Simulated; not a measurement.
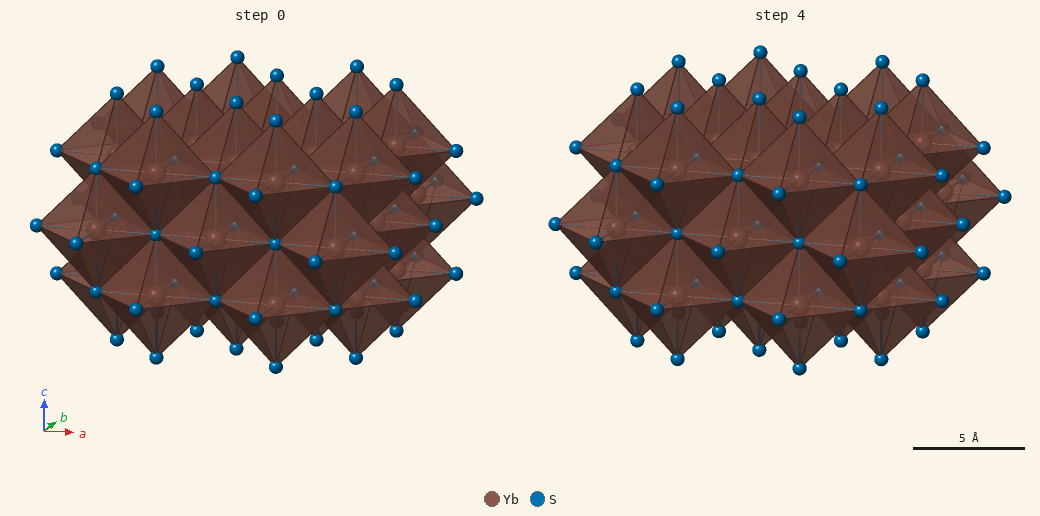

The structure of solid YbS (a generated structure, set up in Fm-3m) before (left) and after (right) a relaxation, at one scale.

The picture is a polyhedral view of the conventional cell (4 times the calculation's cell), repeated 2 × 2 × 1 with one cell outlined, seen slightly off an axis. Lengths and directions refer to the drawn axes.

All numbers below come from DFT PBE+U, scalar-relativistic, plane waves, PAW.

Input
```yaml
crystal:
  lattice:
    - [0.0, 2.84792914, 2.84792914]
    - [2.84792914, 0.0, 2.84792914]
    - [2.84792914, 2.84792914, 0.0]
  atoms:
    - { symbol: Yb, position: [0.5, 0.5, 0.5] }
    - { symbol: S, position: [0.0, 0.0, 0.0] }
basis:
  ecutwfc: 420
kpoints:
  mp_grid: { grid: [8, 8, 8] }
hamiltonian:
  xc: pbe
  hubbard:
    sites: [{ species: Yb, l: f, u_eff: 6.0 }, { species: S, l: p, u_eff: 5.5 }]
scf:
  occupations: { method: gaussian, width: 0.02 }
output:
  forces: true
  stress: true
  eigenvalues: true
relax:
  adjacent_minimum: "off"
  f_tol: 0.005
  max_steps: 80
  cell: { stress_tol: 0.05 }
```

Command:
```bash
dft run input.yaml --threads 8 --pin off --max-ram 14336MiB --backend cpu --events-out ev --progress --plain --runs-dir out
```

Q: What changed between the two?

A: The energy falls by 32.1 meV per cell of the calculation in 3 accepted moves (4 points after the start). All forces vanish by symmetry, so only the cell relaxes. The pressure goes from 3.63 to 0.02 GPa. At 1 point the geometry stayed and the basis and grid were re-selected for the new cell (energy shift of 1.3 meV per cell of the calculation at most each time). The atoms keep their places relative to the cell (all moves are under 0.005 Å). The volume changes by +6.4 %, with a = b = c 5.696 → 5.815 Å (+2.1 %). Some distances before and after: Yb1–S2 2.848 → 2.907 Å. The space group stays Fm-3m (No. 225). Cost: 2.6 s on 8 threads of Arm Neoverse V1, with other jobs on the host, peak memory 0.42 GiB.
